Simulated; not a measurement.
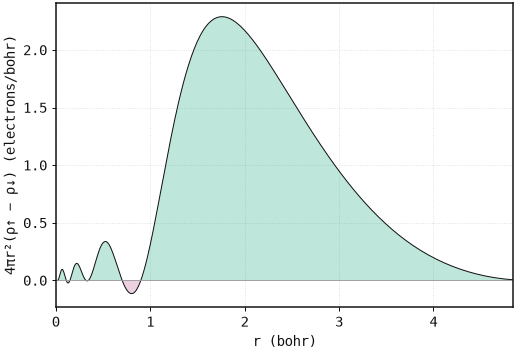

The neutral seaborgium atom in the configuration [Rn] 5f14 6d4 7s2 (high spin). It sits in a hard spherical wall of radius 5 bohr. The calculation used the in-house radial solver at this level: scalar-relativistic Kohn-Sham, PBE, spin-polarised, spherical densities, point nucleus.

The plot shows the radial spin density.

Question: What does the plot show?

Answer: The curve integrates to 4 unpaired electrons, held by 6d (+4). Its largest value, 2.29 electrons/bohr, lies near r = 1.8 bohr. Regions of the opposite sign hold 0.016 electrons in all, from the polarisation of filled shells.

The run behind this took 0.52 s on one thread (processor not recorded).
